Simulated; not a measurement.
## Single-point calculation of Zr2NO (part 1 of 2)

Zr2NO (slab, 4 atoms in the cell), computed with DFT PBE+D3(BJ), scalar-relativistic, plane waves, PAW, PAW set soft_1, spin-polarised.

Figures and captions count atoms from 1; the log counts them from 0 in places.

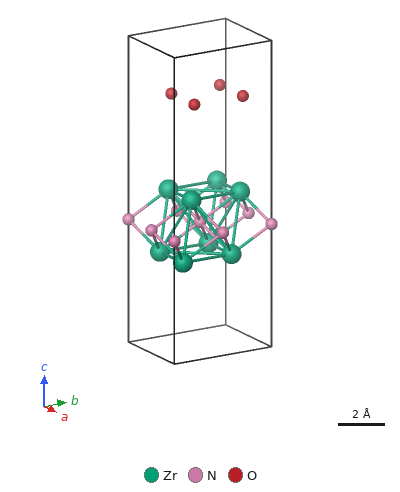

*The structure as given in the input (ball-and-stick view of the 2 × 2 repeat of the cell, with the vacuum cut short, seen slightly off an axis). An atom can appear more than once, as a periodic image.*

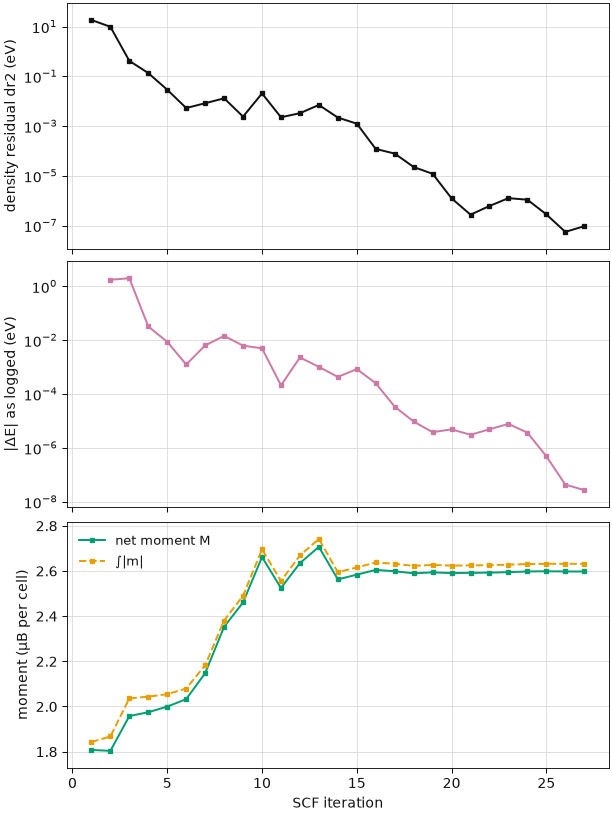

*Convergence of the self-consistent field: density residual dr2, size of the energy change and magnetic moment against the SCF iteration.*

The residual falls unevenly and jumps up by a factor of two or more 4 times on the way down. The net moment goes from 1.8 to 2.6 μB per cell.

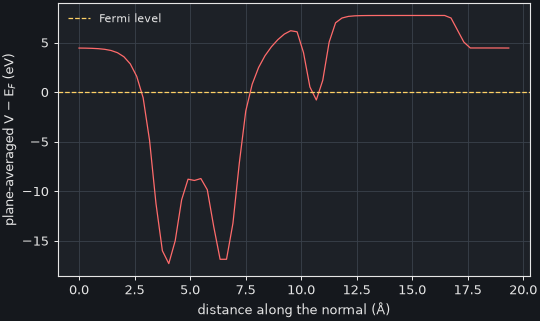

*Plane average of the electrostatic potential energy of an electron across the cell, from the Fermi level.*

The vacuum level lies 7.74 eV above the Fermi level on the upper side and 4.46 eV on the lower.

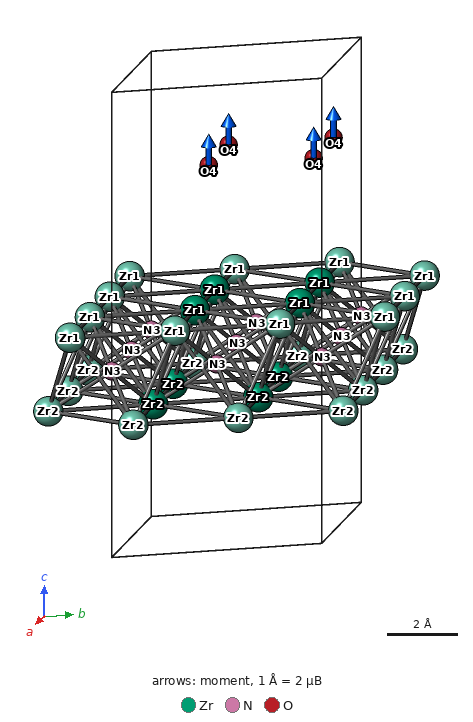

*Magnetic moments of the sites as blue arrows (ball-and-stick view of the 2 × 2 repeat of the cell, with the vacuum cut short, seen slightly off an axis; neighbours outside the cell are drawn fainter; atoms are numbered from 1 in the order of the input); small moments hardly show. The run is collinear, so the axis drawn is arbitrary.*

Site moments: O4 (1.87 μB); Zr2 (0.11 μB); Zr1 (0.07 μB). They are counted near the atoms and needn't add up to the moment of the cell.

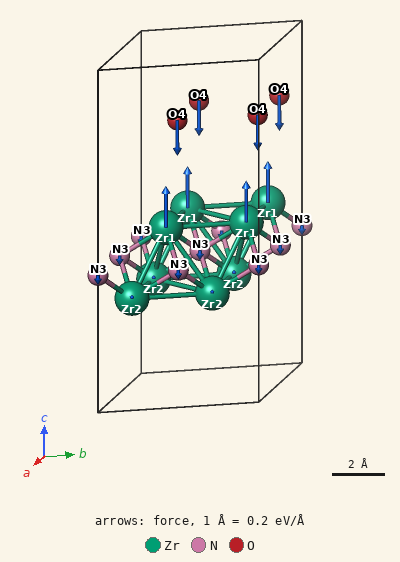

*Forces on the atoms as blue arrows (ball-and-stick view of the 2 × 2 repeat of the cell, with the vacuum cut short, seen slightly off an axis; atoms are numbered from 1 in the order of the input).*

The largest act on Zr1 (0.33 eV/Å); O4 (0.28 eV/Å). The geometry is not a stationary point of this energy.

The input that produced these results follows, with the program's output.

### Input
```yaml
crystal:
  lattice:
    - [3.217403247, 0.0, 0.0]
    - [-1.6087016235, 2.7863529461, 0.0]
    - [0.0, 0.0, 19.4955029691]
  atoms:
    - { symbol: Zr, position: [0.3333333333, 0.6666666667, 0.3331795532] }
    - { symbol: Zr, position: [0.6666666667, 0.3333333333, 0.2051755221] }
    - { symbol: "N", position: [0.0, 0.0, 0.2691775377] }
    - { symbol: O, position: [1.2222222222, -0.2222222222, 0.547075035], spin: 2.0 }
basis:
  ecutwfc: 420
kpoints:
  mp_grid: { grid: [9, 9, 1] }
hamiltonian:
  xc: pbe
  pseudopotentials: { kind: paw, paw: { folder: soft_1 } }
  dispersion: d3bj
scf:
  occupations: { method: gaussian, width: 0.1 }
output:
  forces: true
  eigenvalues: true
  populations: true
magnetization:
  spin_polarized: true
efield:
  axis: 3
  dipole_correction: true
  ramp_width: 0.04
```

Launched with:
```bash
dft run input.yaml --threads 1 --pin off --max-ram 3072MiB --backend cpu --events-out ev --progress --plain --runs-dir out
```

### What the program printed
```
Engine: dft, x86_64-unknown-linux-gnu
Pseudopotentials: kind: paw
Pseudopotential: Zr, paw, valence charge 12, recommended cutoff 420 eV (normal), [file]
Pseudopotential: N, paw, valence charge 5, recommended cutoff 420 eV (normal), [file]
Pseudopotential: O, paw, valence charge 6, recommended cutoff 420 eV (normal), [file]
Functional definition: PBE
  parameter kappa = 0.804
  parameter beta = 0.06672455060314922
  exchange = pbe_x(kappa = kappa, mu = beta*pi^2/3)
  correlation = pbe_c(beta = beta)
Crystal: 4 atoms, lattice volume = 174.774 Å³
Basis set: ecut = 420 eV, 3449 PW (Γ), exchange–correlation on 48×48×270 points (8 copies of the dense FFT grid, shifted against one another)
Bands: 23, of which v1, the nominal top of the filled ones, is band 18 counted from 1 (17 counted from 0)
Symmetry: 2 space group operations
k-points: 25 of 81 (time reversal used)
Non-local potential: Zr, projectors of the file, l = 0: 3, l = 1: 2, l = 2: 2, l = 3: 1
Non-local potential: N, projectors of the file, l = 0: 2, l = 1: 2, l = 2: 1
Non-local potential: O, projectors of the file, l = 0: 2, l = 1: 2, l = 2: 1
PAW form: soft (Blöchl's): semilocal exchange-correlation on the pseudo side does not see the compensation charge
PAW one-centre angular grid: Zr, 590 points (default); XC on 64 Gauss nodes
PAW one-centre angular grid: N, 110 points (default); XC on 64 Gauss nodes
PAW one-centre angular grid: O, 110 points (default); XC on 64 Gauss nodes
Starting moments: Σ|m| = 2 μB on 1 of 4 sites
Initial wavefunctions: pseudopotential atomic-orbital guess
Functional: x = pbe(κ = 0.804, μ = 0.2195149727645171), c = pbe(β = 0.06672455060314922)
```

A run of the PBE+D3(BJ) single point behind this (4 atoms in its input) took 20 s of wall time on one thread of AMD EPYC 9R45 (Zen 5), with a peak memory of 0.52 GiB. The host was shared, so the time is rough. The program was a development build.
